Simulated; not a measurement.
## Electronic structure of CH3BGeO in real space

```tsv
atom	x (Å)	y (Å)	z (Å)
O	0.1396	-2.5793	0.1781
C	0.4933	-1.4965	0.0705
B	0.8914	-0.0986	-0.0642
Ge	-0.6791	0.9706	-0.0304
H	2.0235	0.2400	-0.1724
H	-0.7142	2.4980	-0.1435
H	-2.0934	0.3979	0.1163
```

Geometry: PBE0-D4/def2-TZVP.

All numbers below come from an electronic-structure code, RKS PBE0-D4/def2-TZVPP.

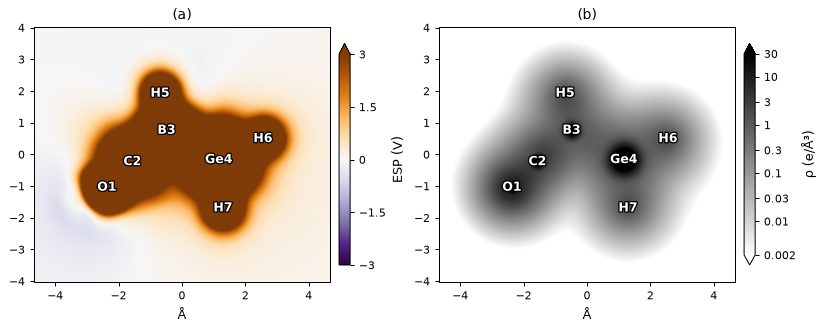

Figure 1. (a) molecular electrostatic potential; (b) electron density on the molecular plane.

Q: Interpret the plot.

A:
- The plane passes through O, C, B, Ge and H nuclei.
- C–O (1.14 Å): the density is about 4 e/Å³ at the midpoint.
- C–B (1.46 Å): ρ is about 1.6 e/Å³ halfway.
- Ge–B (1.90 Å): ρ is about 0.88 e/Å³ halfway.
- B–H (1.19 Å): ρ at the midpoint is about 1.2 e/Å³.
- Ge–H (1.53 Å): ρ at the midpoint is about 1.1 e/Å³.
- In this plane, outside the dense part of the molecule, the potential is most negative (−0.5 V) near O1.

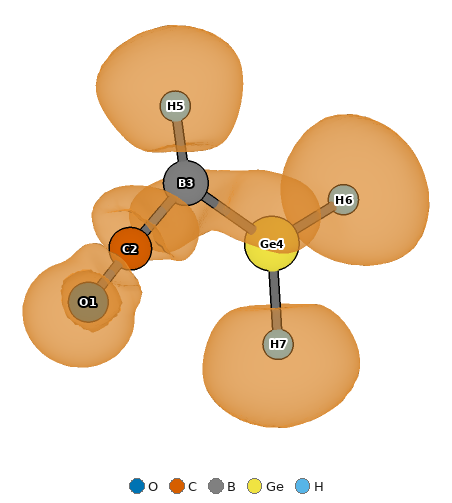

Figure 2. Isosurface of the electron localisation function at 0.75 (orange), seen at an oblique angle. Core shells and regions of very low density are left out.

Q: What do the ELF domains correspond to?

A: The surface consists of one region between bonded B–C atoms (shared pairs), one region between bonded B–Ge atoms (shared pairs), three regions around hydrogen nuclei and one region on O in which the atom's valence shell and bonds are merged.


C–O (1.14 Å): the ELF peaks at about 0.85 between the atoms: a multiple bond. C–B (1.46 Å): the ELF peaks at about 0.95 between the atoms: a covalent bond.

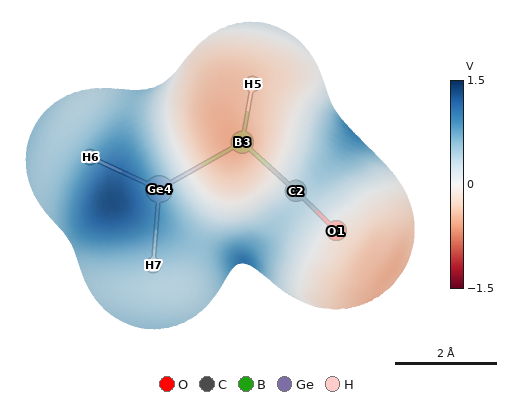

Figure 3. The electrostatic potential painted on the density surface at 0.002 e/bohr³, seen across its widest extent; red is negative and blue positive.

Q: Which sites attract a positive test charge, and which a negative one?

A: A positive charge is drawn to the negative regions and a negative charge to the positive ones. The most negative region (about −0.5 V, or −12 kcal/mol for a unit charge) lies over O1, the most positive (about +1.4 V, or +32 kcal/mol for a unit charge) over Ge4.

Cost: the PBE0-D4/def2-TZVPP single point behind this (7 atoms in its input) took 3.1 s (wall time) on 2 threads of Arm Neoverse V1. Launch command: `dft run in.yaml --threads 2 --pin off --events-out ev --progress --plain --max-ram 4352MiB`. The host was shared with other jobs. The program was a development build.
